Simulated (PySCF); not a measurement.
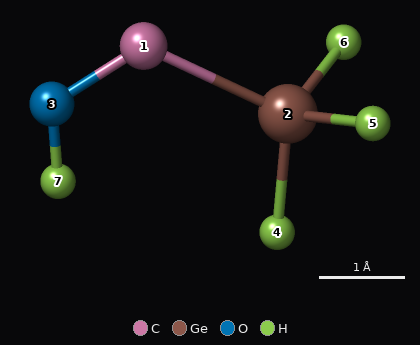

Figure 1. The structure as given in the input (ball-and-stick view, seen at a tilt; atoms are numbered from 1 in the order of the input). Sticks mark near contacts.

## CH4GeO: geometry relaxation

- system: CH4GeO, SMILES O[C][GeH3]
- method: PBE0-D3(BJ)/def2-SVP geometry optimisation, gas phase (PySCF 2.14.0)

## The program's output
```
step   0  E = -2191.85925118  max force = 0.021444
step   1  E = -2191.86374076  max force = 0.010655
step   2  E = -2191.86413318  max force = 0.002553
step   3  E = -2191.86415612  max force = 0.001190
step   4  E = -2191.86419141  max force = 0.001038
step   5  E = -2191.86421294  max force = 0.001122
step   6  E = -2191.86422225  max force = 0.000837
step   7  E = -2191.86422401  max force = 0.000157
optimisation converged
```

## Trajectory as extended XYZ (Å, eV, eV/Å), 8 frames, from step=0 to step=7
```
7
Properties=species:S:1:pos:R:3:forces:R:3 step=0 energy=-59643.52819
C    -1.1911   -0.3272   -0.5488   -0.3860  -0.0953  -0.6980
Ge    0.7406    0.0354   -0.3564   -0.1559   0.2073   0.6243
O    -1.9541   -0.1973    0.4750    0.6140   0.1916   1.1027
H     1.1901    0.4003    1.0596    0.0190   0.1436   0.6049
H     1.2022    1.1470   -1.2434   -0.0434   0.6688  -0.5619
H     1.5542   -1.1396   -0.7578    0.3470  -0.9819  -0.3153
H    -1.5112    0.0474    1.3489   -0.3945  -0.1340  -0.7568
7
Properties=species:S:1:pos:R:3:forces:R:3 step=1 energy=-59643.65035
C    -1.2290   -0.3533   -0.5489   -0.0914   0.0035   0.1618
Ge    0.7308   -0.0032   -0.2724    0.2374   0.0696  -0.0419
O    -1.9188   -0.1937    0.5391   -0.1317  -0.1271  -0.5479
H     1.0382    0.3699    1.2335   -0.0870  -0.0687  -0.2593
H     1.1479    1.1730   -1.1965   -0.0459  -0.1749   0.1625
H     1.5322   -1.2676   -0.6762   -0.1032   0.1764   0.0780
H    -1.4158    0.0711    1.3272    0.2218   0.1212   0.4467
7
Properties=species:S:1:pos:R:3:forces:R:3 step=2 energy=-59643.66103
C    -1.2277   -0.3478   -0.5502   -0.0840   0.0465   0.1060
Ge    0.7333   -0.0013   -0.2804    0.0177  -0.0113  -0.0322
O    -1.9158   -0.1875    0.5364    0.0668  -0.0698  -0.1313
H     1.0199    0.3701    1.2106   -0.0263  -0.0055   0.0049
H     1.1587    1.1637   -1.1907   -0.0005  -0.0041   0.0090
H     1.5303   -1.2588   -0.6649    0.0012   0.0034   0.0090
H    -1.4132    0.0577    1.3450    0.0251   0.0409   0.0346
7
Properties=species:S:1:pos:R:3:forces:R:3 step=3 energy=-59643.66166
C    -1.2286   -0.3525   -0.5499   -0.0288  -0.0390   0.0365
Ge    0.7317   -0.0036   -0.2841   -0.0106   0.0105  -0.0408
O    -1.9078   -0.1976    0.5404    0.0305   0.0612  -0.0089
H     1.0039    0.3594    1.2095   -0.0160   0.0088   0.0403
H     1.1565    1.1672   -1.1834    0.0208   0.0208  -0.0145
H     1.5335   -1.2564   -0.6676    0.0090  -0.0166  -0.0017
H    -1.4039    0.0795    1.3407   -0.0048  -0.0457  -0.0109
7
Properties=species:S:1:pos:R:3:forces:R:3 step=4 energy=-59643.66262
C    -1.2314   -0.3485   -0.5515   -0.0059  -0.0111  -0.0267
Ge    0.7295   -0.0024   -0.2881   -0.0007   0.0013  -0.0280
O    -1.9033   -0.1922    0.5416    0.0031   0.0177   0.0534
H     0.9879    0.3629    1.2088   -0.0124   0.0046   0.0269
H     1.1628    1.1670   -1.1864    0.0140   0.0074  -0.0066
H     1.5311   -1.2588   -0.6618    0.0128  -0.0088  -0.0022
H    -1.3912    0.0678    1.3430   -0.0109  -0.0111  -0.0168
7
Properties=species:S:1:pos:R:3:forces:R:3 step=5 energy=-59643.66320
C    -1.2366   -0.3451   -0.5532    0.0037   0.0015  -0.0516
Ge    0.7265   -0.0019   -0.2952    0.0015  -0.0001   0.0037
O    -1.8964   -0.1895    0.5468   -0.0141  -0.0055   0.0577
H     0.9624    0.3635    1.2078   -0.0039  -0.0006   0.0018
H     1.1723    1.1677   -1.1885    0.0052  -0.0055   0.0010
H     1.5318   -1.2605   -0.6570    0.0068   0.0032  -0.0011
H    -1.3745    0.0618    1.3450    0.0008   0.0071  -0.0116
7
Properties=species:S:1:pos:R:3:forces:R:3 step=6 energy=-59643.66346
C    -1.2425   -0.3431   -0.5555    0.0101   0.0033  -0.0400
Ge    0.7226   -0.0019   -0.3004    0.0039  -0.0010   0.0073
O    -1.8897   -0.1890    0.5523   -0.0153  -0.0062   0.0430
H     0.9399    0.3624    1.2069   -0.0009  -0.0023  -0.0071
H     1.1795    1.1676   -1.1883    0.0016  -0.0052   0.0017
H     1.5324   -1.2604   -0.6533    0.0032   0.0043  -0.0003
H    -1.3566    0.0604    1.3441   -0.0026   0.0071  -0.0046
7
Properties=species:S:1:pos:R:3:forces:R:3 step=7 energy=-59643.66350
C    -1.2448   -0.3426   -0.5562    0.0011   0.0013  -0.0081
Ge    0.7214   -0.0021   -0.3022   -0.0004   0.0005   0.0057
O    -1.8881   -0.1896    0.5548   -0.0033  -0.0023   0.0054
H     0.9334    0.3613    1.2060    0.0013  -0.0009  -0.0037
H     1.1823    1.1672   -1.1880   -0.0004  -0.0024   0.0007
H     1.5335   -1.2598   -0.6529   -0.0003   0.0019  -0.0001
H    -1.3521    0.0615    1.3441    0.0019   0.0020   0.0000
```

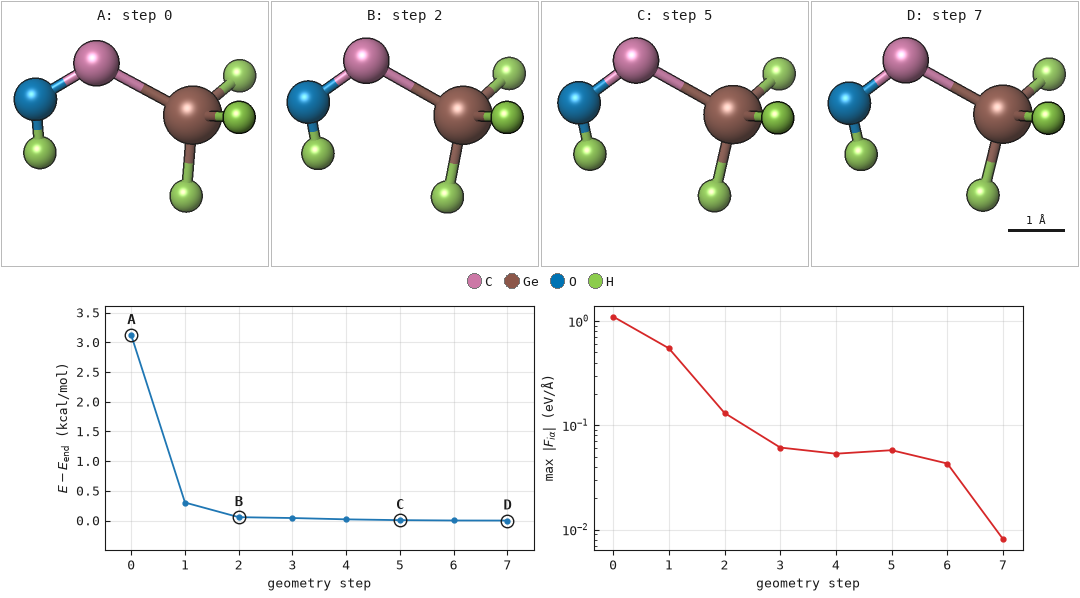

Figure 2. Frames of the relaxation (ball-and-stick view, seen at a tilt) above the curves, on which the letters mark them (steps are counted from 0).

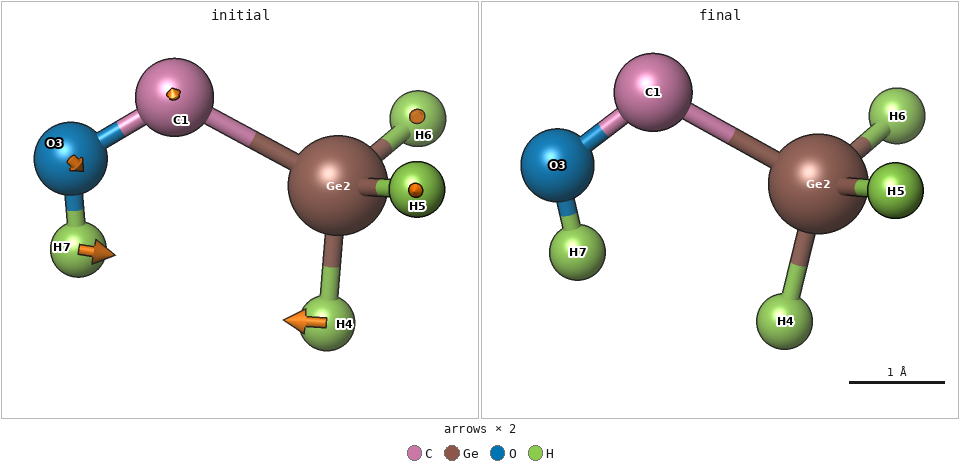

Figure 3. Before (left) and after (right) the relaxation, at one scale (ball-and-stick view, seen at a tilt). The orange arrows give the displacements, magnified 2 times. H4 moves most after the best rigid fit: 0.24 Å. Largest moves by element: H 0.24 Å, O 0.11 Å, C 0.07 Å, Ge 0.02 Å. Distances before and after: Ge2–H6 1.484 → 1.538 Å, Ge2–H5 1.495 → 1.538 Å, C1–Ge2 1.975 → 2.012 Å, Ge2–H4 1.530 → 1.566 Å. Among the angles that change: Ge2–C1–O3 119.0° → 111.0°, C1–Ge2–H4 114.9° → 107.1°, H5–Ge2–H6 105.0° → 109.4°. The energy falls by 3.12 kcal/mol in 7 geometry steps. The largest force component goes from 1.1 to 0.0081 eV/Å. (Atoms are counted from 1 in the order of the input.)

The run was set up as follows.

## The input
```
{"job": {"xc": "PBE0", "basis": "def2-SVP", "d3": "d3bj", "grid": 2, "kind": "geom", "shake": 0.01}, "charge": 0, "multiplicity": 1}
C     -1.191102    -0.327167    -0.548779
Ge     0.740599     0.035366    -0.356373
O     -1.954071    -0.197323     0.475008
H      1.190093     0.400297     1.059585
H      1.202161     1.147040    -1.243405
H      1.554191    -1.139568    -0.757796
H     -1.511253     0.047351     1.348912
```

The first line tells a small driver script what to run in PySCF; the rest is the geometry in Å.

Launch command:
```bash
OMP_NUM_THREADS=1 python <driver script> task.json out
```

## Results in brief

```csv
quantity,value
outcome,converged
total energy,−2191.864224 hartree
dipole moment,2.67 D
point group,Cs
hardware,"1 CPU thread, shared host"
wall time,39 s
peak memory,0.41 GiB
```

Hardware used: one thread of Arm Neoverse N1. The machine was shared with other jobs.
